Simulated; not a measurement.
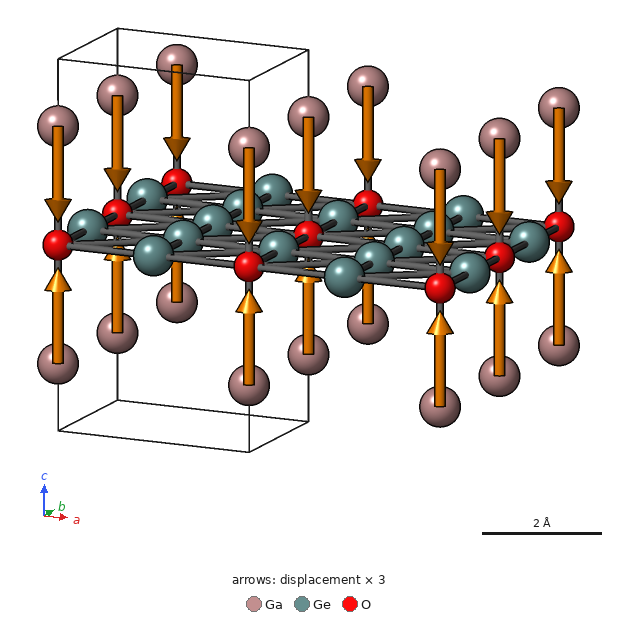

This is a relaxation of a crystal of Ga₂Ge₃O (a generated structure, set up in P6/mmm) (coarse preliminary run). The starting structure is drawn; orange arrows show the displacements (the part carried along by the change of the cell is left out), magnified 3 times.

The picture is a ball-and-stick view of the cell of the calculation, repeated 2 × 2 × 1 with one cell outlined, seen slightly off an axis.

The calculation used DFT PBE, scalar-relativistic, plane waves, PAW. (plane-wave cutoff 420 eV; k-point mesh 6 × 6 × 4; occupations gaussian; smearing width 0.1 eV; no spin polarisation; cell and atoms relaxed; force threshold 0.04 eV/Å; at most 70 steps)

**Atoms of which element are displaced furthest, and by how much?**

Gallium: up to 0.55 Å, against 0.00 Å for germanium.

**Describe the change and its energy.**

The largest moves relative to the cell, 0.55 Å, are those of Ga atoms. Ge and O stay in place. The drawn cell changes as follows: a = b 4.420 → 5.447 Å (+23.2 %), c 6.326 → 7.934 Å (+25.4 %); the volume changes by +90.5 %. Near-neighbour distances that change, for instance: Ga–Ga 2.287 → 3.970 Å, Ge–Ge 2.210 → 2.724 Å, Ge–O 2.210 → 2.724 Å, Ga–O 2.020 → 1.982 Å. Bonds break: Ga–Ga (2.29 → 3.97 Å). The space group stays P6/mmm (No. 191). After 11 accepted moves (14 points after the start) the energy has fallen by 1264 meV per atom. Largest force component: 0.66 eV/Å at the start, 0.0053 eV/Å at the end. The pressure goes from 46.80 to 0.01 GPa. At 3 points the geometry stayed and the basis and grid were re-selected for the new cell (energy shift of 86.6 meV per atom at most each time).

The PBE cell relaxation behind this (6 atoms in its input) took 3.6 min of wall time on one thread of Intel Xeon at 2.7 GHz, with a peak memory of 0.56 GiB. Launch command: `dft run input.yaml --threads 1 --pin off --max-ram 2560MiB --backend cpu --events-out ev --progress --plain --runs-dir out`. The host was shared with other jobs. The program was a development build.
